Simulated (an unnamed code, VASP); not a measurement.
## Cross-check of BN between VASP and the unnamed code

Wanted: the spread between two codes on one cell, functional and k mesh. The cell is generated by rule, not measured, and may not be a known phase. The cell is taken from a series of runs on this material, whose earlier steps may have relaxed or scaled it; both programs get it as it stands.

Method: plane waves, with VASP 6.6.1 beside it; zone-centre phonons at PBEsol and relaxation of cell and atoms at PBEsol, in the unnamed code.

The structure was built from a prototype and need not be the compound's stable phase.

## (1) The structure

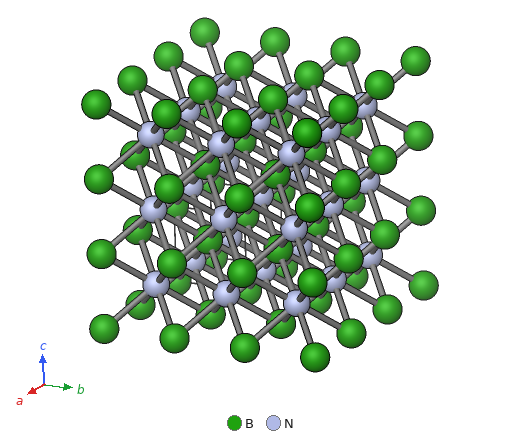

The cell as given, slightly off an axis (boron green, nitrogen light blue). 3×3×3 cells are drawn. Some periodic images of atoms are drawn too.

## (2) VASP: zone-centre phonons, PBEsol

Second derivatives magnify differences that forces hide, and they need a tight electronic threshold.

Lines of VASP's logs that name or quote its potential files are left out.

INCAR

```
SYSTEM = BN
PREC = Accurate
ENCUT = 600
EDIFF = 1E-08
NELM = 120
ISMEAR = 1
SIGMA = 0.2
LREAL = .FALSE.
ALGO = Normal
GGA = PS
NBANDS = 10
LORBIT = 11
LWAVE = .FALSE.
LCHARG = .FALSE.
ISIF = 2
IBRION = 8
LASPH = .TRUE.
GGA_COMPAT = .FALSE.
KPAR = 2
```

POSCAR

```
BN
1.0
    2.3002356086      0.0000000000      0.0000000000
    0.0000000000      2.3002356086      0.0000000000
    0.0000000000      0.0000000000      2.3002356086
B N
1 1
Direct
    0.0000000000      0.0000000000      0.0000000000
    0.5000000000      0.5000000000      0.5000000000
```

KPOINTS

```
Automatic mesh
0
Gamma
20 20 20
0 0 0
```

PAW data sets: B and N (PBE family, release 64).

Started as:

```bash
$ mpirun -np 2 vasp_std
```

Numbers of over 12 decimals in the logs are rounded to 6 here.

What it wrote:

```text
[banner, memory and clock lines left out]
running    2 mpi-ranks, on    1 nodes
 distrk:  each k-point on    1 cores,    2 groups
 distr:  one band on    1 cores,    1 groups

 POSCAR found type information on POSCAR B N
 POSCAR found :  2 types and       2 ions
|                                                                             |
|               ----> ADVICE to this user running VASP <----                  |
|                                                                             |
|     You enforced a specific xc type in the INCAR file but a different       |
|     [... a line on the potential file left out ...]
|     I HOPE YOU KNOW WHAT YOU ARE DOING!                                     |
|                                                                             |

 LDA part: xc-table for (Slater+PW92), standard interpolation
 POSCAR, INCAR and KPOINTS ok, starting setup
 FFT: planning ... GRIDC
 FFT: planning ... GRID_SOFT
 FFT: planning ... GRID
 WAVECAR not read
 entering main loop
       N       E                     dE             d eps       ncg     rms          rms(c)
DAV:   1     0.147673089609E+02    0.14767E+02   -0.53309E+03  5808   0.886E+02
DAV:   2    -0.108217719695E+02   -0.25589E+02   -0.24339E+02  7532   0.166E+02
DAV:   3    -0.114557633647E+02   -0.63399E+00   -0.62593E+00  6570   0.221E+01
DAV:   4    -0.114569058779E+02   -0.11425E-02   -0.11418E-02  6378   0.952E-01
DAV:   5    -0.114569066796E+02   -0.80165E-06   -0.80056E-06  6458   0.273E-02    0.474E+00
DAV:   6    -0.110737401161E+02    0.38317E+00   -0.39464E+00  6310   0.967E+00    0.227E+00
DAV:   7    -0.110211545966E+02    0.52586E-01   -0.27662E-01  6220   0.331E+00    0.113E+00
DAV:   8    -0.110204781497E+02    0.67645E-03   -0.18713E-02  6200   0.120E+00    0.355E-01
DAV:   9    -0.110194974412E+02    0.98071E-03   -0.32172E-03  6406   0.350E-01    0.679E-02
DAV:  10    -0.110194889519E+02    0.84892E-05   -0.81389E-05  6254   0.847E-02    0.826E-03
DAV:  11    -0.110194875181E+02    0.14339E-05   -0.83480E-06  6468   0.149E-02    0.278E-03
DAV:  12    -0.110194875428E+02   -0.24795E-07   -0.22022E-07  6284   0.437E-03    0.106E-03
DAV:  13    -0.110194875295E+02    0.13329E-07   -0.57906E-09  3826   0.548E-04    0.283E-04
DAV:  14    -0.110194875257E+02    0.37874E-08   -0.18770E-09  3618   0.261E-04
   1 F= -.11019488E+02 E0= -.11019425E+02  d E =-.186295E-03
 Linear response reoptimize wavefunctions to high precision
DAV:   1    -0.110194875250E+02    0.77546E-09   -0.78209E-11  3794   0.130E-04
DAV:   2    -0.110194875249E+02    0.98908E-11   -0.20883E-12  3546   0.177E-05
 Linear response DOF=           2
 Linear response progress:
  Degree of freedom:   1/  2
       N       E                     dE             d eps       ncg     rms          rms(c)
RMM:   1    -0.279402215668E-01   -0.27940E-01    0.90018E-03 30647   0.111E+00
RMM:   2    -0.286659377211E-01   -0.72572E-03   -0.28892E-04 22676   0.166E-01    0.654E-02
RMM:   3    -0.286906722181E-01   -0.24734E-04   -0.70351E-06 23903   0.203E-02    0.394E-02
RMM:   4    -0.287655126087E-01   -0.74840E-04   -0.73033E-06 24060   0.215E-02    0.469E-03
RMM:   5    -0.287557664075E-01    0.97462E-05   -0.20262E-07 24304   0.369E-03    0.732E-04
RMM:   6    -0.287540654792E-01    0.17009E-05   -0.31250E-09 24612   0.414E-04    0.399E-04
RMM:   7    -0.287524532112E-01    0.16123E-05   -0.91271E-09 24365   0.283E-04    0.456E-05
RMM:   8    -0.287525478601E-01   -0.94649E-07   -0.71697E-10 24795   0.589E-05    0.273E-05
RMM:   9    -0.287525550462E-01   -0.71861E-08   -0.10015E-09 24671   0.484E-05    0.107E-06
 first order change of Fermi-energy   0.15048E-02
 force on displaced ion       1 direction 1 :  13.466   0.000  -0.000
 Linear response progress:
  Degree of freedom:   2/  2
       N       E                     dE             d eps       ncg     rms          rms(c)
RMM:   1    -0.207324830189E+00   -0.20732E+00    0.13799E-01 28709   0.303E+00
RMM:   2    -0.211611767351E+00   -0.42869E-02   -0.13538E-03 22264   0.398E-01    0.104E-01
RMM:   3    -0.212278888987E+00   -0.66712E-03   -0.82187E-05 21574   0.708E-02    0.591E-02
RMM:   4    -0.213095109939E+00   -0.81622E-03   -0.60569E-05 22102   0.573E-02    0.167E-02
RMM:   5    -0.213136377390E+00   -0.41267E-04   -0.15824E-06 23834   0.124E-02    0.144E-03
RMM:   6    -0.213141872172E+00   -0.54948E-05    0.26565E-08 23864   0.955E-04    0.731E-04
RMM:   7    -0.213147861164E+00   -0.59890E-05   -0.24157E-08 22733   0.656E-04    0.197E-04
RMM:   8    -0.213148412229E+00   -0.55107E-06   -0.77833E-09 24856   0.239E-04    0.377E-05
RMM:   9    -0.213148075302E+00    0.33693E-06   -0.10389E-08 25046   0.125E-04    0.274E-06
RMM:  10    -0.213148084559E+00   -0.92564E-08   -0.10154E-08 22494   0.110E-04    0.304E-07
 first order change of Fermi-energy  -0.14407E-02
 force on displaced ion       2 direction 1 :  13.468   0.000  -0.000
 Linear response finished
```

From OUTCAR (step 2):

```text
ion  position               nearest neighbor table
   1  0.000  0.000  0.000-
   2  0.500  0.500  0.500-

  LATTYP: Found a simple cubic cell.
 ALAT       =     2.3002356086

 Subroutine GETGRP returns: Found 48 space group operations
 (whereof 48 operations were pure point group operations)

The static configuration has the point symmetry O_h .

 Found    286 irreducible k-points:

   k-points           NKPTS =    286   k-points in BZ     NKDIM =    286   number of bands    NBANDS=     10

   dimension x,y,z NGX =    18 NGY =   18 NGZ =   18
   dimension x,y,z NGXF=    36 NGYF=   36 NGZF=   36

   ENCUT  =  600.0 eV  44.10 Ry    6.64 a.u.   4.59  4.59  4.59*2*pi/ulx,y,z

   NELECT =       8.0000    total number of electrons

 k-points in reciprocal lattice and weights: Automatic mesh
   0.00000000  0.00000000  0.00000000       0.000
   0.05000000  0.00000000  0.00000000       0.001
   0.10000000  0.00000000  0.00000000       0.001
   0.15000000  0.00000000  0.00000000       0.001
   0.20000000  0.00000000  0.00000000       0.001
   0.25000000  0.00000000  0.00000000       0.001
   0.30000000  0.00000000  0.00000000       0.001
   0.35000000  0.00000000  0.00000000       0.001
   0.40000000  0.00000000  0.00000000       0.001
[...]
0.50000000  0.50000000  0.45000000       0.001
   0.50000000  0.50000000  0.50000000       0.000

 average (electrostatic) potential at core
       1 -25.9963       2 -60.6026

  Total       -0.0090278     -0.0090278     -0.0090278      0.0000000      0.0000000     -0.0000000
  in kB       -1.1884303     -1.1884303     -1.1884303      0.0000000      0.0000000     -0.0000000
  external PRESSURE =      -1.1884303 kB  Pullay stress =       0.0000000 kB

  energy-cutoff  :      600.00
  volume of cell :       12.17
      direct lattice vectors                 reciprocal lattice vectors
     2.300235609  0.000000000  0.000000000     0.434738075  0.000000000  0.000000000
     0.000000000  2.300235609  0.000000000     0.000000000  0.434738075  0.000000000
     0.000000000  0.000000000  2.300235609     0.000000000  0.000000000  0.434738075

 POSITION                                       TOTAL-FORCE (eV/Angst)
 -----------------------------------------------------------------------------------
      0.00000      0.00000      0.00000         0.000000      0.000000      0.000000
      1.15012      1.15012      1.15012         0.000000      0.000000      0.000000
 -----------------------------------------------------------------------------------
    total drift:                                0.000000     -0.000000      0.000000

 Eigenvectors and eigenvalues of the dynamical matrix
 ----------------------------------------------------

   1 f  =    0.000851 THz     0.005349 2PiTHz    0.028395 cm-1     0.003521 meV
             X         Y         Z           dx          dy          dz
      0.000000  0.000000  0.000000    -0.000000    0.414025   -0.514136
      1.150118  1.150118  1.150118     0.000000    0.471131   -0.585049

   2 f  =    0.000851 THz     0.005349 2PiTHz    0.028395 cm-1     0.003521 meV
             X         Y         Z           dx          dy          dz
      0.000000  0.000000  0.000000     0.660116   -0.000000    0.000000
      1.150118  1.150118  1.150118     0.751164    0.000000    0.000000

   3 f  =    0.000851 THz     0.005349 2PiTHz    0.028395 cm-1     0.003521 meV
             X         Y         Z           dx          dy          dz
      0.000000  0.000000  0.000000     0.000000   -0.514136   -0.414025
      1.150118  1.150118  1.150118    -0.000000   -0.585049   -0.471131

   4 f/i=   23.227781 THz   145.944455 2PiTHz  774.795389 cm-1    96.062342 meV
             X         Y         Z           dx          dy          dz
      0.000000  0.000000  0.000000    -0.000000   -0.531153   -0.531153
      1.150118  1.150118  1.150118    -0.000000    0.466772    0.466772

   5 f/i=   23.227781 THz   145.944455 2PiTHz  774.795389 cm-1    96.062342 meV
             X         Y         Z           dx          dy          dz
      0.000000  0.000000  0.000000    -0.751164    0.000000   -0.000000
      1.150118  1.150118  1.150118     0.660116   -0.000000    0.000000

   6 f/i=   23.227781 THz   145.944455 2PiTHz  774.795389 cm-1    96.062342 meV
             X         Y         Z           dx          dy          dz
      0.000000  0.000000  0.000000     0.000000    0.531153   -0.531153
      1.150118  1.150118  1.150118     0.000000   -0.466772    0.466772

 ELASTIC MODULI CONTR FROM IONIC RELAXATION (kBar)
 Direction    XX          YY          ZZ          XY          YZ          ZX
 --------------------------------------------------------------------------------
 XX           0.0000      0.0000      0.0000      0.0000      0.0000      0.0000
 YY           0.0000      0.0000      0.0000      0.0000      0.0000      0.0000
 ZZ           0.0000      0.0000      0.0000      0.0000      0.0000      0.0000
 XY           0.0000      0.0000      0.0000      0.0000      0.0000      0.0000
 YZ           0.0000      0.0000      0.0000      0.0000      0.0000      0.0000
 ZX           0.0000      0.0000      0.0000      0.0000      0.0000      0.0000
 --------------------------------------------------------------------------------
```

## (3) the unnamed code: zone-centre phonons, PBEsol

The unnamed code runs on its PAW soft_1 files.

The same cell, functional, mesh and smearing now go to the unnamed code, which takes its cutoff from its data sets.

input.yaml

```yaml
crystal:
  lattice:
    - [2.3002356086, 0.0, 0.0]
    - [0.0, 2.3002356086, 0.0]
    - [0.0, 0.0, 2.3002356086]
  atoms:
    - { symbol: B, position: [0.0, 0.0, 0.0] }
    - { symbol: "N", position: [0.5, 0.5, 0.5] }
kpoints:
  mp_grid: { grid: [20, 20, 20] }
hamiltonian:
  xc: pbesol
  pseudopotentials: { kind: paw, paw: { folder: soft_1 }, xc_functional: pbe }
scf:
  occupations: { method: methfessel_paxton, width: 0.2 }
output:
  eigenvalues: true
phonons:
  method: dfpt
```

Started as:

```bash
$ dft run input.yaml --threads 4 --pin off --max-ram 10240MiB --backend cpu --events-out ev --progress --plain --runs-dir out
```

What it wrote:

```text
Engine: dft, x86_64-unknown-linux-gnu
Pseudopotentials: kind: paw
Pseudopotential: B, paw, valence charge 3, recommended cutoff 420 eV (normal), soft_1/B.paw
Pseudopotential: N, paw, valence charge 5, recommended cutoff 420 eV (normal), soft_1/N.paw
Functional definition: PBEsol
  exchange = pbesol_x
  correlation = pbesol_c
Crystal: 2 atoms, lattice volume = 12.171 Å³
Basis set: ecut = 420 eV, 251 PW (Γ), exchange–correlation on 32×32×32 points (8 copies of the dense FFT grid, shifted against one another)
Bands: 8, of which v1, the nominal top of the filled ones, is band 4 counted from 1 (3 counted from 0)
Symmetry: 48 space group operations
k-points: 726 of 8000 (irreducible under 8 space group operations, time reversal used)
Non-local potential: B, projectors of the file, l = 0: 2, l = 1: 2, l = 2: 1
Non-local potential: N, projectors of the file, l = 0: 2, l = 1: 2, l = 2: 1
PAW form: soft (Blöchl's): semilocal exchange-correlation on the pseudo side does not see the compensation charge
PAW frozen core: B, regenerated for the run's functional, and the local potential with it (the file was generated under x = pbe(κ = 0.804, μ = 0.219515), c = pbe(β = 0.066725))
PAW frozen core: N, regenerated for the run's functional, and the local potential with it (the file was generated under x = pbe(κ = 0.804, μ = 0.219515), c = pbe(β = 0.066725))
PAW one-centre angular grid: B, 110 points (default); XC on 64 Gauss nodes
PAW one-centre angular grid: N, 110 points (default); XC on 64 Gauss nodes
Initial density: superposition of atomic densities (chi_scale 0.1, normalization cell, long waves kept (reshape's long-wave potential 0.00 eV rms))
Initial wavefunctions: pseudopotential atomic-orbital guess
Functional: x = pbesol(κ = 0.804, μ = 0.123457), c = pbesol(β = 0.046)
SCF iter   1: F=—  HF=-526.609650 eV  |F-HF|=—  |Δ(HF+E_count)|=         —  Δρ=6.68e-2  dr2=5.85e-1  ethr=3.10e-3  ⟨swp⟩=4.1  Hψ=33039  notcnv=0
preconditioner: auto → none  [metal: Δε(μ)=0.009 eV  Ē_g=14.530 eV  σ=0.200 eV  W_gap=0.04  n_scr=0 (ndim 8)  ℏωp=30.1 eV  f_vac=0.000  D(μ)=0.66/eV (n_scr^D=6)]
SCF iter   2: F=—  HF=-526.520524 eV  |F-HF|=—  |Δ(HF+E_count)|=   8.91e-2  S|Δr|=    0.00e0  Δρ=3.12e-2  dr2=1.26e-1  ethr=3.10e-3  ⟨swp⟩=1.9  Hψ=12915  notcnv=0
SCF iter   3: F=—  HF=-526.498100 eV  |F-HF|=—  |Δ(HF+E_count)|=   2.24e-2  S|Δr|=    0.00e0  Δρ=1.63e-3  dr2=7.42e-5  ethr=1.58e-3  ⟨swp⟩=2.0  Hψ=8052  notcnv=0
SCF iter   4: F=—  HF=-526.498021 eV  |F-HF|=—  |Δ(HF+E_count)|=   7.90e-5  S|Δr|=    0.00e0  Δρ=2.97e-4  dr2=1.03e-5  ethr=9.28e-7  ⟨swp⟩=2.2  Hψ=8910  notcnv=0
SCF iter   5: F=—  HF=-526.498019 eV  |F-HF|=—  |Δ(HF+E_count)|=   2.00e-6  S|Δr|=    0.00e0  Δρ=2.40e-5  dr2=3.21e-8  ethr=1.28e-7  ⟨swp⟩=1.1  Hψ=5997  notcnv=0
SCF iter   6: F=—  HF=-526.498019 eV  |F-HF|=—  |Δ(HF+E_count)|=   7.77e-8  S|Δr|=    0.00e0  Δρ=2.12e-6  dr2=2.86e-10  ethr=4.01e-10  ⟨swp⟩=2.1  Hψ=7717  notcnv=0
SCF iter   7: F=—  HF=-526.498019 eV  |F-HF|=—  |Δ(HF+E_count)|=  4.24e-11  S|Δr|=    0.00e0  Δρ=4.29e-7  dr2=1.46e-11  ethr=1.00e-12  ⟨swp⟩=5.0  Hψ=19830  notcnv=0
SCF iter   8: F=-526.498019 eV  HF=-526.498019 eV  |F-HF|=0.00e0  |Δ(HF+E_count)|=  3.75e-12  S|Δr|=    0.00e0  Δρ=4.24e-8  dr2=1.44e-13  ethr=1.00e-12  ⟨swp⟩=4.0  Hψ=17583  notcnv=0
SCF 1 converged in 8 iterations: F = -526.498019 eV  dr2 = 1.44e-13
  greatest PAW one-centre occupation: 0.837 electrons in one spin orbital (limit 2), on the N atom at site 1 (counted from 0), in its partial waves of l = 0
DFPT response loops at Γ: preconditioner auto → Kerker (q_TF=auto, 2.544 Å⁻¹) (partly filled bands, converged f_vac=0.000); β = 1.00, the filter's whole step (`scf.mixing.beta` (0.50) is not read by the response loops under this deck's `scf.mixing.preconditioner`; to damp them name `kerker` or `kerker_dos`, under which they read `scf.mixing.beta`, and type it under 1.00, their step now; both keys bind the ground state too); Broyden in place of MSR1
SCF converged after 8 iterations
Stability not checked: this state was not tested for a lower state beside it, because cold or Methfessel-Paxton smearing, or corrected tetrahedra, fill the levels in a way that the test cannot read (fill_not_monotonic; see scf.lower_state_search)
Free energy (F): -526.498019 eV
Harris-Foulkes:  -526.498019 eV  (|F-HF|=0.00e0)
Internal energy: -526.497847 eV  (E = F + TS)
E sigma→0 (E₀):  -526.497976 eV
Entropy (-TS):   -0.000172 eV (-0.086 meV/atom)
Fermi energy:    12.956742 eV
--- Per-component energies (eV) ---
  E_band       = 38.606060
  E_kinetic    = 169.848752
  E_local      = -111.832988  (includes V_loc(G=0)·N_el)
  E_nonlocal   = 45.426127
  E_hartree    = 34.046824
  E_xc         = -90.129669
  E_vxc        = -111.774584  (∫ρ·V_xc dr)
  E_paw        = -196.648986  (= ΣΔE_a)
  E_vpaw       = -21.155629  (= ΣTr[D̂ρ^β])
  E_aug_tail   = 0.000736  (compensation charges beyond the density's cutoff)
  E_ewald      = -377.251454
  E_core_change = 0.042810  (= ΣΔE_core)
  E_smearing   = -0.000172  (= −TS)
  E_closure    = -0.000000  (closes the sum)
  Σ components = -526.498019   (vs F -526.498019, Δ=0.00e0)
--- Band table (eV; the first three rows and the last of 726) ---
  k-point 0: bands = ["-8.4756", "10.8211", "10.8211", "10.8211", "14.9060", "24.3173", "24.3173", "24.3173"]
  k-point 1: bands = ["-8.4211", "10.3846", "10.8675", "10.8675", "15.1024", "23.9048", "24.2366", "24.2366"]
  k-point 2: bands = ["-8.2581", "9.3178", "11.0052", "11.0052", "15.5027", "23.4182", "23.9973", "23.9973"]
  k-point 725: bands = ["2.1172", "7.9019", "7.9019", "7.9019", "11.4786", "11.4786", "11.4786", "16.4079"]
--- Phonons (Γ-DFPT): 2 representative perturbations + reference, on 726 of 8000 k-points (Σ response iterations 6) ---
  k mesh reduced under 8 symmetry operations, with k and −k counted as one. Each operation leaves every solved perturbation unchanged. A smaller set is not used because it would not reduce the number of displacements times k-points to solve
  ASR residual: 1.747e-5 → 0.000e0 eV/Å²; symmetrization residual: 1.779e-7 eV/Å²
  ASR residual per site (eV/Å²): 1.75e-5 4.94e-6
  Γ frequencies (cm⁻¹): -777.02 -777.02 -777.02 0.00 0.00 0.00
  non-analytic LO–TO correction: not included (Born effective charges unavailable; polar crystals: no LO–TO splitting at Γ)
```

The job ended after 3.9 s (4 threads of Intel Xeon Platinum 8375C at 2.90GHz (Ice Lake), shared host; peak memory 0.56 GiB).

In the SCF lines HF is the Harris–Foulkes energy and dr2 the Hartree energy of the density residual, in eV; the loop may stop once dr2 is under the threshold and the program's other checks hold. Hψ counts applications of the Hamiltonian.

## (4) Comparison

Known differences besides the PAW data sets themselves: the cutoff is 420 eV in the unnamed code and 600 eV in VASP; the unnamed code makes its cores anew for this functional, VASP keeps those of its PBE data sets. Total energies have different zeros and are not compared.

Both answers:

| quantity | unnamed code | VASP | difference |
| --- | --- | --- | --- |
| mode 1 to 3 (cm⁻¹) | -777.0 | -774.8 | +0.29 % |

[end of part 1 of 2]

[Lines on the potential files, build, host, timing and source positions are cut from VASP's logs without a mark.]

[Logs are printed without paths, hosts, clocks, repeated set-up lines and the standing remarks that a program may print on its own settings, such as how far it seeks lower states.]

[Hosts, paths, dates, database ids (printed as entryN), source tags and the programs' standing remarks are cut or masked in the printed files.]
